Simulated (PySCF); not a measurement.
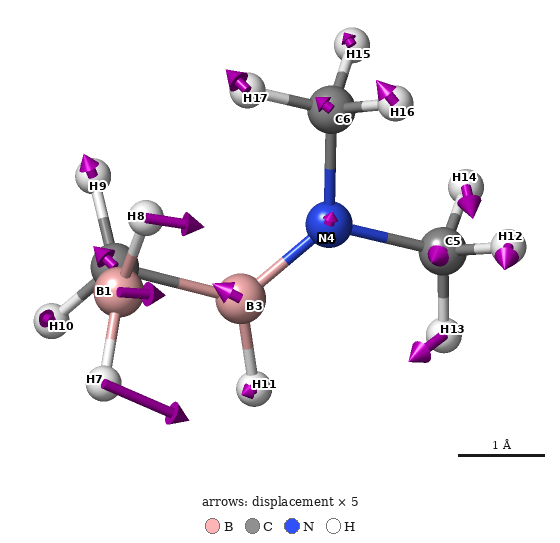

This is a relaxation of C3H11B2N. The starting structure is drawn; purple arrows show the displacements, magnified 5 times. The two geometries are superimposed by the best rigid fit.

Style: ball-and-stick. Shown at a tilt.

The start comes from GFN2-xTB. Its atoms were then displaced at random by about 0.01 Å.

All numbers below come from PBE0-D3(BJ)/def2-SVP geometry optimisation, gas phase in PySCF. 

> Atoms of which element are displaced furthest, and by how much?

Hydrogen: up to 0.24 Å, against 0.13 Å for boron.

> What did the optimiser do to the structure, and how much energy did it gain?

Over 7 geometry steps the energy falls by 0.230 eV. The atom that moves furthest after the best rigid fit is an H atom (0.24 Å). By element the largest moves are H 0.24 Å, B 0.13 Å, C 0.07 Å, N 0.03 Å. Near-neighbour distances that change, for instance: B–N 1.345 → 1.399 Å, B–H 1.162 → 1.212 Å, C–N 1.482 → 1.445 Å, C–H 1.070 → 1.097 Å. Among the angles between lasting bonds that change: B–C–B 106.7° → 99.2°, H–C–H 107.3° → 111.6°, B–N–C 128.6° → 125.0°. The run took 55 s on 1 thread of Arm Neoverse V1 (shared host).
